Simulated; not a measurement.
# C2H8MoN2 (SMILES [CH3][Mo]([CH3])(=[NH])=[NH]): what the fields show

The calculation's input:

```
crystal:
  periodic: [false, false, false]
  atoms:
    - {symbol: C, position_ang: [-1.832442, 0.410392, -0.471057]}
    - {symbol: Mo, position_ang: [0.242662, 0.090078, -0.258747]}
    - {symbol: C, position_ang: [0.824999, -0.804599, 1.561756]}
    - {symbol: N, position_ang: [0.732760, -0.967127, -1.531006]}
    - {symbol: N, position_ang: [1.012264, 1.631983, -0.342749]}
    - {symbol: H, position_ang: [-2.164852, 1.064000, 0.342727]}
    - {symbol: H, position_ang: [-2.105104, 0.874320, -1.420311]}
    - {symbol: H, position_ang: [-2.339606, -0.557916, -0.399663]}
    - {symbol: H, position_ang: [0.498253, -0.156952, 2.382659]}
    - {symbol: H, position_ang: [1.902593, -0.953443, 1.647191]}
    - {symbol: H, position_ang: [0.332422, -1.779791, 1.640261]}
    - {symbol: H, position_ang: [1.271467, -1.177208, -2.360550]}
    - {symbol: H, position_ang: [1.644983, 2.291265, -0.775814]}
basis:
  gaussian: {orbitals: def2-TZVPP}
hamiltonian: {xc: pbe0, dispersion: d4}
output: {orbitals: {seedname: orbitals}}
```

Launched as:

```sh
dft run in.yaml --threads 4 --pin off --events-out ev --progress --plain --max-ram 11315MiB
```

Geometry: PBE0-D4/def2-TZVP; core potentials replace the inner electrons of Mo.

Method: RKS PBE0-D4/def2-TZVPP.

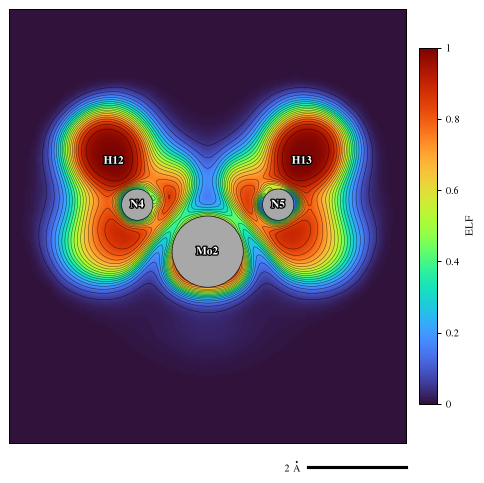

Figure 1. Electron localisation function on the plane of atoms Mo2, N4 and H12. Grey discs cover the atomic cores.

**What do the fields say about this system?**

- The plane passes through Mo, N and H nuclei.
- Mo–N (1.73 Å): the ELF peaks at about 0.75 in the valence shell of N, 0.5 Å from its nucleus, and drops to about 0.35 between the two atoms.
- N–H (1.01 Å): the ELF climbs to about 1 towards the hydrogen, as it does in any bond to H; a covalent bond by its length.

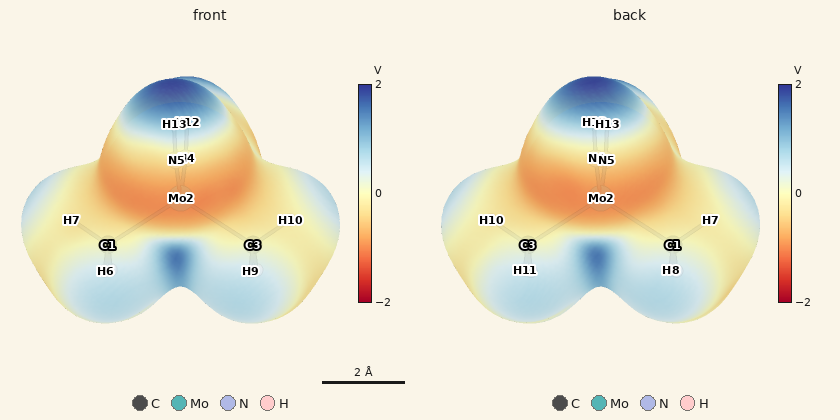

Figure 2. The molecular electrostatic potential painted on the density surface at 0.002 e/bohr³, seen from the front and from behind; the colour scale runs from red (negative) to blue (positive).

**Describe the electrostatic potential map.**

The most negative region (about −1.0 V) lies over N4 and N5, the most positive (about +1.9 V) over H12 and H13.

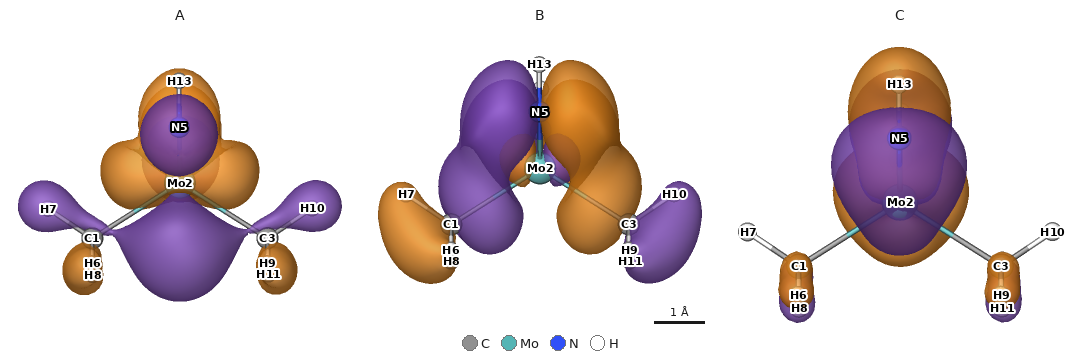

Figure 3. Three frontier orbitals at ±0.08 Å⁻³ᐟ² (orange and purple are the two phases), in no order.

**Order the three orbitals by energy and name them.**

C is the HOMO−1 (−7.84 eV). Its weight (Hirshfeld) is mainly on N4 (about 35 %), N5 (about 35 %) and Mo2 (about 15 %). B is the HOMO (−7.28 eV). By Hirshfeld shares it lies mainly on N4 (about 20 %), N5 (about 20 %), Mo2 (about 15 %), C1 (about 15 %) and C3 (about 15 %). A is the LUMO (−1.78 eV). By Hirshfeld shares it lies mainly on Mo2 (about 60 %), N4 (about 10 %) and N5 (about 10 %).

**What is the HOMO–LUMO gap?**

5.50 eV between the orbital energies.

The PBE0-D4/def2-TZVPP single point behind this (13 atoms in its input) took 2.1 s of wall time on 4 threads of Intel Xeon 6975P-C. The host was shared, and the program was a development build.
